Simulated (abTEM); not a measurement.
# CuAu₃ along [110]: contrast against defocus

CuAu₃ (space group Pm3̄m, No. 221); a = 4.070 Å. Simulated picture (abTEM, multislice) for a parallel beam of 100 keV electrons through 17 Å of crystal, with a spherical aberration of 10 µm and a 35 mrad aperture. Underfocus counts as positive. On the right, the intensity at the marked columns in five pictures at separate settings of the focus.

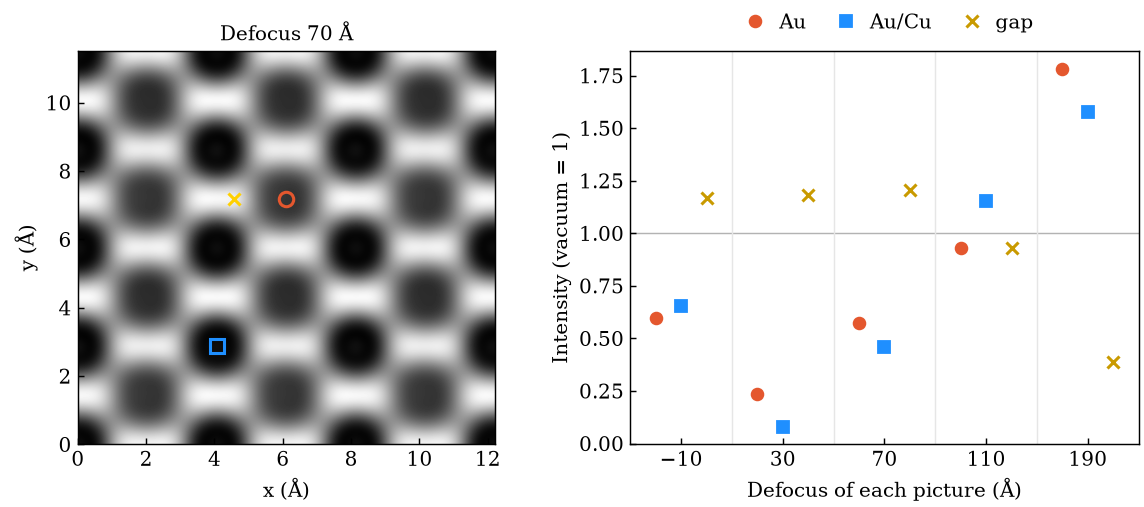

The Au column is dark at a defocus of 30 Å (0.23 of the vacuum level) and bright at 190 Å (1.78). Whether atoms look dark or bright is a matter of focus, which is why such pictures are read beside a simulation. In the picture shown, the darkest of these places is the Au/Cu column (0.46) and the brightest the gap (1.21).

The run (abTEM, HRTEM image, CuAu3) took 7.2 s on 1 thread of Arm Neoverse N1, shared host.
